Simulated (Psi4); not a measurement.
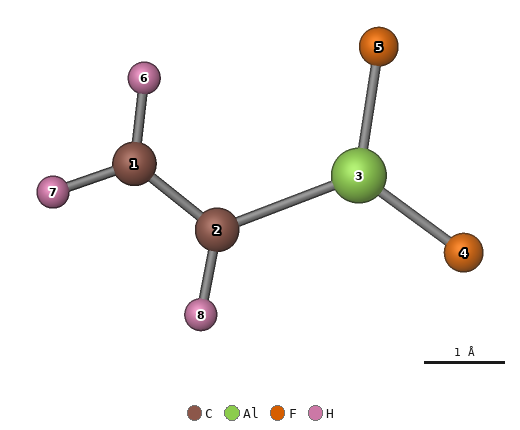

Fig. 1: The structure as given in the input (ball-and-stick view, seen on its broad side; atoms are numbered from 1 in the order of the input). Sticks mark near contacts.

**Single-point calculation, with input and output: C₂H₃AlF₂**

C₂H₃AlF₂, multiplicity 3, computed with wB97X-V/def2-SVP, UKS (Psi4 1.11).

The geometry is that of the parent species in another charge or spin state. The geometry comes from this level: PBE0-D4/def2-TZVP.

Input file (calc.py)
```python
import psi4

psi4.set_memory(2200000000)
psi4.set_num_threads(1)
psi4.core.set_output_file('output.dat', False)

with open('c2h3alf2.xyz') as f:
    atoms = ''.join(f.readlines()[2:])
m = psi4.geometry('0 3\n' + atoms + 'symmetry c1')

options = {'basis': 'def2-SVP', 'reference': 'uks', 'puream': True, 'e_convergence': 1e-09, 'd_convergence': 1e-08, 'scf_type': 'pk', 'dft_radial_points': 99, 'dft_spherical_points': 590, 'maxiter': 100}
psi4.set_options(options)

result, w = psi4.energy('wb97x-v', return_wfn=True)
print(f'wb97x-v energy: {result:.10f} Eh')
```

File c2h3alf2.xyz
```
8
C2H3AlF2
C      0.445300     0.001300     1.323800
C     -0.228200    -0.569400     0.322600
Al    -0.280600     0.251400    -1.407900
F     -1.090500    -0.401900    -2.677800
F      0.509600     1.669800    -1.660300
H      0.981300     0.938700     1.198400
H      0.494600    -0.438800     2.317600
H     -0.739400    -1.508200     0.528100
```

Launch command:
```bash
python calc.py
```

Log
```
=> Loading Basis Set <=

    Name: DEF2-SVP
    Role: ORBITAL
    Keyword: BASIS

         ---------------------------------------------------------
                                   SCF
                              UKS Reference
                        1 Threads,   2098 MiB Core
         ---------------------------------------------------------

  ==> Geometry <==

    Molecular point group: c1
    Full point group: C1

    Geometry (in Angstrom), charge = 0, multiplicity = 3:

       Center              X                  Y                   Z               Mass
    ------------   -----------------  -----------------  -----------------  -----------------
         C            0.611163338143    -0.249106396183     2.373472014032    12.000000000000
         C           -0.062336661857    -0.819806396183     1.372272014032    12.000000000000
         AL          -0.114736661857     0.000993603817    -0.358227985968    26.981538530000
         F           -0.924636661857    -0.652306396183    -1.628127985968    18.998403162730
         F            0.675463338143     1.419393603817    -0.610627985968    18.998403162730
         H            1.147163338143     0.688293603817     2.248072014032     1.007825032230
         H            0.660463338143    -0.689206396183     3.367272014032     1.007825032230
         H           -0.573536661857    -1.758606396183     1.577772014032     1.007825032230

  Running in c1 symmetry.

  Rotational constants: A =      0.21579  B =      0.09204  C =      0.06452 [cm^-1]
  Rotational constants: A =   6469.36329  B =   2759.36401  C =   1934.32183 [MHz]
  Nuclear repulsion =  202.225490550391129

  Charge       = 0
  Multiplicity = 3
  Electrons    = 46
  Nalpha       = 24
  Nbeta        = 22

  ==> Algorithm <==

  SCF Algorithm Type is PK.
  DIIS enabled.
  MOM disabled.
  Fractional occupation disabled.
  Guess Type is SAD.
  Energy threshold   = 1.00e-09
  Density threshold  = 1.00e-08
  Integral threshold = 1.00e-12

  ==> Primary Basis <==

  Basis Set: DEF2-SVP
    Blend: DEF2-SVP
    Number of shells: 41
    Number of basis functions: 89
    Number of Cartesian functions: 94
    Spherical Harmonics?: true
    Max angular momentum: 2

  ==> DFT Potential <==

   => LibXC <=

    Version 7.1.2

   => Composite Functional: WB97X-V <=

    wB97X-V Hyb-GGA Exchange-Correlation Functional

    Deriv               =              1
    GGA                 =           TRUE
    Meta                =          FALSE

    Exchange Hybrid     =           TRUE
    MP2 Hybrid          =          FALSE

   => Exchange-Correlation Functionals <=

    1.0000   wB97X-V range-separated functional

   => Exact (HF) Exchange <=

    0.8330            HF,LR [omega = 0.3000]
    0.1670               HF

   => LibXC Density Thresholds  <==

    XC_HYB_GGA_XC_WB97X_V:  1.00E-14

   => VV10 Non-Local Parameters <=

    VV10 B              =     6.0000E+00
    VV10 C              =     1.0000E-02

   => Molecular Quadrature <=

    Radial Scheme          =       TREUTLER
    Pruning Scheme         =           NONE
    Nuclear Scheme         =       TREUTLER

    Blocking Scheme        =         OCTREE
    BS radius alpha        =              1
    Pruning alpha          =              1
    Radial Points          =             99
    Spherical Points       =            590
    Total Points           =         445574
    Total Blocks           =           3218
    Max Points             =            256
    Max Functions          =             87
    Weights Tolerance      =       1.00E-15

  ==> Integral Setup <==

  Using in-core PK algorithm.
   Calculation information:
      Number of atoms:                   8
      Number of AO shells:              41
      Number of primitives:             81
      Number of atomic orbitals:        94
      Number of basis functions:        89

      Integral cutoff                 1.00e-12
      Number of threads:                 1

  Performing in-core PK
  Using 24066045 doubles for integral storage.
  We computed 309244 shell quartets total.
  Whereas there are 371091 unique shell quartets.

  Computing range-separated integrals for PK
  We computed 309244 wK shell quartets total.
  Whereas there are 371091 wK unique shell quartets.

  ==> DiskJK: Disk-Based J/K Matrices <==

    J tasked:                  Yes
    K tasked:                  Yes
    wK tasked:                 Yes
    Omega:               3.000E-01
    Memory [MiB]:              742
    Schwarz Cutoff:          1E-12

  Cached 100.0% of DFT collocation blocks in 0.812 [GiB].

  Minimum eigenvalue in the overlap matrix is 3.4204322393E-03.
  Reciprocal condition number of the overlap matrix is 6.4832031047E-04.
    Using symmetric orthogonalization.

  ==> Pre-Iterations <==

  SCF Guess: Superposition of Atomic Densities via on-the-fly atomic UHF (no occupation information).

   -------------------------
    Irrep   Nso     Nmo
   -------------------------
     A         89      89
   -------------------------
    Total      89      89
   -------------------------

  ==> Iterations <==

                        Total Energy        Delta E     RMS |[F,P]|

   @UKS iter SAD:  -518.56563524983528   -5.18566e+02   0.00000e+00
   @UKS iter   1:  -519.38866117006307   -8.23026e-01   8.07081e-03 ADIIS/DIIS
   @UKS iter   2:  -519.45048516295299   -6.18240e-02   7.81265e-03 ADIIS/DIIS
   @UKS iter   3:  -519.61849053959577   -1.68005e-01   7.81880e-04 ADIIS/DIIS
   @UKS iter   4:  -519.62118956282745   -2.69902e-03   2.72208e-04 ADIIS/DIIS
   @UKS iter   5:  -519.62228858759136   -1.09902e-03   1.32336e-04 ADIIS/DIIS
   @UKS iter   6:  -519.62282504053610   -5.36453e-04   8.22750e-05 DIIS
   @UKS iter   7:  -519.62312962026385   -3.04580e-04   4.46053e-05 DIIS
   @UKS iter   8:  -519.62320607009576   -7.64498e-05   1.55186e-05 DIIS
   @UKS iter   9:  -519.62321240491133   -6.33482e-06   6.84629e-06 DIIS
   @UKS iter  10:  -519.62321404172326   -1.63681e-06   3.57527e-06 DIIS
   @UKS iter  11:  -519.62321441820382   -3.76481e-07   2.63400e-06 DIIS
   @UKS iter  12:  -519.62321475027306   -3.32069e-07   2.13897e-06 DIIS
   @UKS iter  13:  -519.62321494013759   -1.89865e-07   2.36941e-06 DIIS
   @UKS iter  14:  -519.62321444455210    4.95585e-07   1.49104e-06 DIIS
   @UKS iter  15:  -519.62321426385859    1.80694e-07   5.75958e-07 DIIS
   @UKS iter  16:  -519.62321426557457   -1.71599e-09   1.67586e-07 DIIS
   @UKS iter  17:  -519.62321426580411   -2.29534e-10   6.13513e-08 DIIS
   @UKS iter  18:  -519.62321426585720   -5.30918e-11   2.68012e-08 DIIS
   @UKS iter  19:  -519.62321426587221   -1.50067e-11   9.71097e-09 DIIS
  Energy and wave function converged.

  ==> Post-Iterations <==

   Electrons on quadrature grid:
      Nalpha   =   23.9999987379 ; deviation = -1.262e-06
      Nbeta    =   21.9999987536 ; deviation = -1.246e-06
      Ntotal   =   45.9999974915 ; deviation = -2.508e-06

   @Spin Contamination Metric:   6.336931940E-03
   @S^2 Expected:                2.000000000E+00
   @S^2 Observed:                2.006336932E+00
   @S   Expected:                1.000000000E+00
   @S   Observed:                1.000000000E+00

    Orbital Energies [Eh]
    ---------------------

    Alpha Occupied:

       1A    -56.126711     2A    -24.740547     3A    -24.739873
       4A    -10.321985     5A    -10.283382     6A     -4.313320
       7A     -2.862852     8A     -2.860958     9A     -2.858940
      10A     -1.265294    11A     -1.256152    12A     -0.920451
      13A     -0.730233    14A     -0.627370    15A     -0.591257
      16A     -0.561491    17A     -0.552595    18A     -0.538789
      19A     -0.529187    20A     -0.521115    21A     -0.511658
      22A     -0.471489    23A     -0.436358    24A     -0.212098

    Alpha Virtual:

      25A      0.047897    26A      0.092571    27A      0.133217
      28A      0.160236    29A      0.204169    30A      0.209440
      31A      0.258020    32A      0.265862    33A      0.362752
      34A      0.375871    35A      0.454234    36A      0.492766
      37A      0.497951    38A      0.540285    39A      0.565395
      40A      0.577926    41A      0.628059    42A      0.654361
      43A      0.676779    44A      0.694332    45A      0.718633
      46A      0.753116    47A      0.763457    48A      0.807070
      49A      0.890678    50A      0.947114    51A      1.040550
      52A      1.195410    53A      1.277243    54A      1.330274
      55A      1.342524    56A      1.360451    57A      1.364192
      58A      1.403864    59A      1.418126    60A      1.506489
      61A      1.569649    62A      1.693672    63A      1.735430
      64A      1.763746    65A      1.798874    66A      1.865444
      67A      1.906435    68A      1.938809    69A      1.983297
      70A      2.099410    71A      2.144403    72A      2.381664
      73A      2.395896    74A      2.452521    75A      2.535091
      76A      2.827215    77A      2.866210    78A      3.057121
      79A      3.183105    80A      3.184213    81A      3.185297
      82A      3.195107    83A      3.214070    84A      3.253676
      85A      3.268507    86A      3.283051    87A      3.372939
      88A      3.529492    89A      3.719601

    Beta Occupied:

       1A    -56.125071     2A    -24.739542     3A    -24.738682
       4A    -10.314967     5A    -10.274974     6A     -4.310968
       7A     -2.859709     8A     -2.857681     9A     -2.856959
      10A     -1.262407    11A     -1.253200    12A     -0.887290
      13A     -0.679142    14A     -0.595291    15A     -0.567501
      16A     -0.552350    17A     -0.540071    18A     -0.534951
      19A     -0.517375    20A     -0.509313    21A     -0.507839
      22A     -0.382275

    Beta Virtual:

      23A     -0.171827    24A      0.051164    25A      0.062132
      26A      0.130675    27A      0.144288    28A      0.165238
      29A      0.208893    30A      0.219719    31A      0.267750
      32A      0.281586    33A      0.378876    34A      0.388953
      35A      0.462693    36A      0.502194    37A      0.512179
      38A      0.557789    39A      0.577792    40A      0.598394
      41A      0.654663    42A      0.671253    43A      0.699376
      44A      0.718621    45A      0.734378    46A      0.770547
      47A      0.781861    48A      0.819911    49A      0.914234
      50A      0.969834    51A      1.046246    52A      1.208821
      53A      1.309071    54A      1.345291    55A      1.346028
      56A      1.366240    57A      1.373342    58A      1.405818
      59A      1.419595    60A      1.509562    61A      1.602722
      62A      1.707768    63A      1.743085    64A      1.777234
      65A      1.822948    66A      1.877261    67A      1.932273
      68A      1.950872    69A      2.009110    70A      2.124454
      71A      2.177231    72A      2.402210    73A      2.430526
      74A      2.479389    75A      2.567425    76A      2.848504
      77A      2.888145    78A      3.077684    79A      3.184435
      80A      3.185540    81A      3.187667    82A      3.197173
      83A      3.218780    84A      3.255640    85A      3.286054
      86A      3.289117    87A      3.375321    88A      3.534940
      89A      3.722327

    Final Occupation by Irrep:
              A
    DOCC [    22 ]
    SOCC [     2 ]
    NA   [    24 ]
    NB   [    22 ]

  @UKS Final Energy:  -519.62321426587221

   => Energetics <=

    Nuclear Repulsion Energy =            202.2254905503911289
    One-Electron Energy =               -1121.9263134000857463
    Two-Electron Energy =                 437.1132981933421320
    DFT Exchange-Correlation Energy =     -37.2255034409866141
    Empirical Dispersion Energy =           0.0000000000000000
    VV10 Nonlocal Energy =                  0.1898138314669111
    Total Energy =                       -519.6232142658722069

  UHF NO Occupations:
  HONO-2 :   22  A 1.9981887
  HONO-1 :   23  A 1.0000000
  HONO-0 :   24  A 1.0000000
  LUNO+0 :   25  A 0.0018113
  LUNO+1 :   26  A 0.0007202
  LUNO+2 :   27  A 0.0003356
  LUNO+3 :   28  A 0.0001556

Computation Completed

Properties will be evaluated at   0.000000,   0.000000,   0.000000 [a0]

Properties computed using the SCF density matrix

 Multipole Moments:

 ------------------------------------------------------------------------------------
     Multipole            Electronic (a.u.)      Nuclear  (a.u.)        Total (a.u.)
 ------------------------------------------------------------------------------------

 L = 1.  Multiply by 2.5417464519 to convert [e a0] to [Debye]
 Dipole X            :         -1.5234566            1.4983895           -0.0250671
 Dipole Y            :          1.9474667           -2.3740520           -0.4265853
 Dipole Z            :         -8.4505512            9.1874944            0.7369432
 Magnitude           :                                                    0.8518736

 ------------------------------------------------------------------------------------

	total time  =        253 seconds =       4.22 minutes
```

Standard output
```
wb97x-v energy: -519.6232142659 Eh
```

Key numbers

```json
{"quantity": "outcome", "value": "converged"}
{"quantity": "total energy", "value": "−519.623214 hartree"}
{"quantity": "basis functions", "value": "89"}
{"quantity": "⟨S²⟩", "value": "2.006"}
{"quantity": "dipole moment", "value": "2.17 D"}
{"quantity": "hardware", "value": "1 thread of AMD EPYC (Zen 3), 32 GiB of memory available, shared host"}
{"quantity": "wall time", "value": "4.2 min"}
{"quantity": "peak memory", "value": "1.3 GiB"}
```
